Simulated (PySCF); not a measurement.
## Atomic calculation, with input and output: Ge⁺

- system: Ge⁺, configuration 1s2 2s2 2p6 3s2 3p6 3d10 4s1 4p1 5s1, multiplicity 4.
- method: unrestricted BLYP, aug-cc-pVDZ-PP with ECP10, scalar-relativistic core potential (PySCF)

**Log (extracts)**
```
damping factor = 0
level_shift factor = 0
DIIS = <class 'pyscf.scf.diis.CDIIS'>
diis_start_cycle = 1
diis_space = 10
diis_damp = 0
SCF conv_tol = 1e-09
SCF conv_tol_grad = None
number electrons alpha = 12  beta = 9
XC functionals = BLYP
    A. D. Becke.,  Phys. Rev. A 38, 3098 (1988)
    C. Lee, W. Yang, and R. G. Parr.,  Phys. Rev. B 37, 785 (1988)
    B. Miehlich, A. Savin, H. Stoll, and H. Preuss.,  Chem. Phys. Lett. 157, 200 (1989)
cycle= 1 E= -293.628496466068  delta_E= -0.00749  |g|= 0.0602  |ddm|= 0.698
cycle= 2 E= -293.629408053439  delta_E= -0.000912  |g|= 0.0284  |ddm|= 0.161
cycle= 3 E= -293.629684293921  delta_E= -0.000276  |g|= 0.000904  |ddm|= 0.0737
cycle= 4 E= -293.629693776283  delta_E= -9.48e-06  |g|= 0.000371  |ddm|= 0.0198
cycle= 5 E= -293.629696595287  delta_E= -2.82e-06  |g|= 2.06e-05  |ddm|= 0.0165
cycle= 6 E= -293.629696598549  delta_E= -3.26e-09  |g|= 7.22e-07  |ddm|= 0.000629
cycle= 7 E= -293.629696598552  delta_E= -2.39e-12  |g|= 1.26e-07  |ddm|= 1.89e-05
converged SCF energy = -293.629696598552  <S^2> = 3.7502492  2S+1 = 4.0001246
```

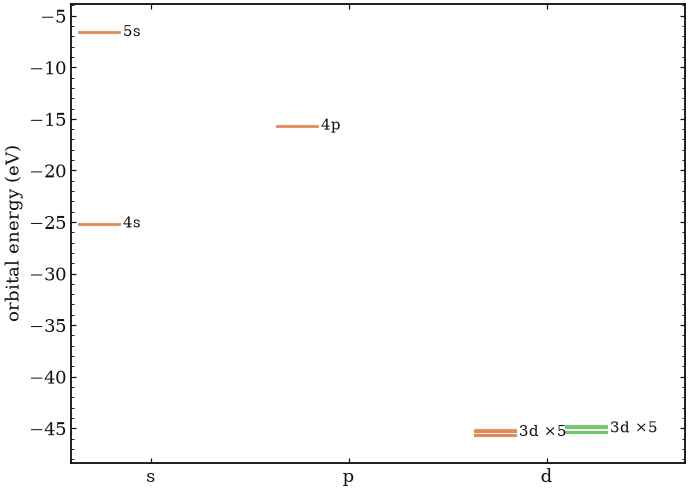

**Figure 1.** Orbital energies of the mean field, from the top down to −45.6 eV, by angular momentum, α spin at the left of each column and β at the right; ×n counts the orbitals under one label. Empty levels that the record names by l alone aren't drawn. The highest filled orbital is 5s α at −6.61 eV, the lowest empty one s β at −23.4 eV.

**The input**
```python
from pyscf import gto, scf, dft, mp, cc
mol = gto.M(atom="Ge 0 0 0", charge=1, spin=3, symmetry="D2h",
            basis="aug-cc-pVDZ-PP",
            ecp="aug-cc-pVDZ-PP")
mf = dft.UKS(mol, xc="BLYP")
mf.irrep_nelec = {'Ag': (5, 3), 'B1g': (1, 1), 'B2g': (1, 1), 'B3g': (1, 1), 'B1u': (1, 1), 'B2u': (2, 1), 'B3u': (1, 1)}
mf.kernel()
```

The script is an equivalent of what the driver set up; the driver started from orbitals of its own, so the log can be shorter than this script's would be, and it computed the properties (radii, ⟨L²⟩, response) afterwards. It held the occupations shell by shell, which the script's counts by irreducible representation don't always enforce.

**Results in brief**

```tsv
quantity	value
outcome	converged
total energy (valence electrons, under a core potential)	−293.629697 hartree
⟨S²⟩	3.750
⟨L²⟩	2.07
SCF iterations	7
hardware	1 CPU thread, shared host
```

**Remarks**

The driver held the occupations shell by shell, and empty p levels lie below the filled 5s. This is not the ground configuration of the species.
